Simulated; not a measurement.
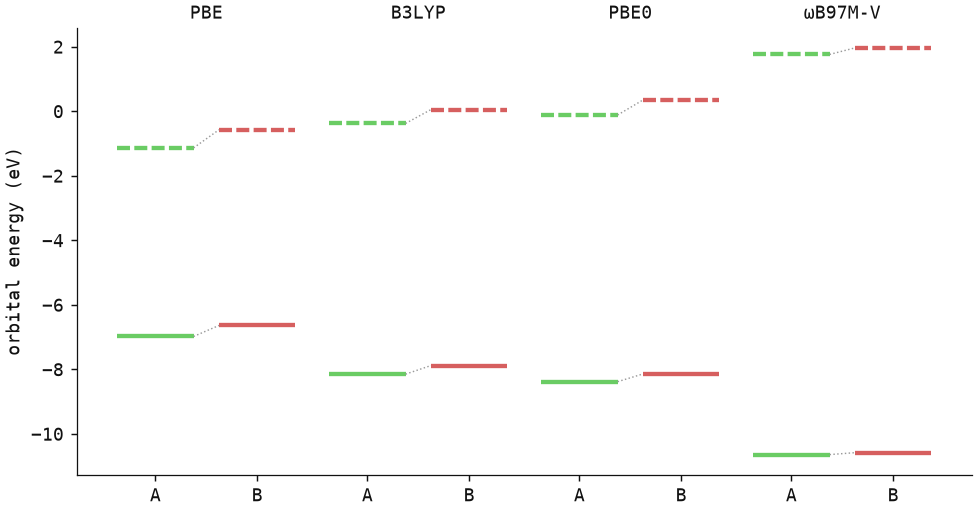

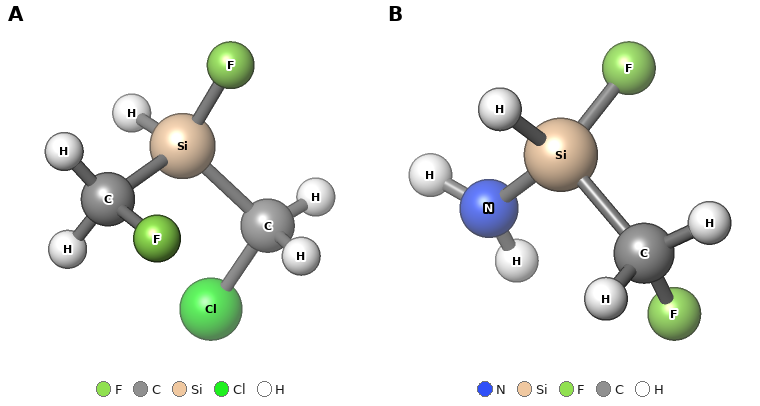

One change: A, C₂H₅ClF₂Si (SMILES FC[Si@@H](F)CCl), becomes B, CH₅F₂NSi (SMILES N[Si@H](F)CF). CH₂Cl (bound through C) on Si is replaced by NH₂. HOMO (solid) and LUMO (dashed) computed in def2-TZVPP at PBE0-D4/def2-TZVP geometries, both minima by their frequencies, gas phase. Empty levels above zero depend strongly on the basis.

**What does the change do to HOMO and LUMO?**

PBE: the HOMO rises by 0.34 eV, the LUMO rises by 0.56 eV, and the separation goes from 5.85 to 6.07 eV. B3LYP: the HOMO rises by 0.27 eV, the LUMO rises by 0.43 eV, and the separation goes from 7.77 to 7.94 eV. PBE0: the HOMO rises by 0.24 eV, the LUMO rises by 0.47 eV, and the separation goes from 8.27 to 8.49 eV. ωB97M-V: the HOMO rises by 0.06 eV, the LUMO rises by 0.20 eV, and the separation goes from 12.40 to 12.55 eV.

**Do the functionals agree on the effect?**

They agree on the direction for both levels; the HOMO shift lies between 0.06 and 0.34 eV and the LUMO shift between 0.20 and 0.56 eV, while the separations themselves differ by up to 6.6 eV between functionals.

Caveats: one conformer of each flexible molecule.
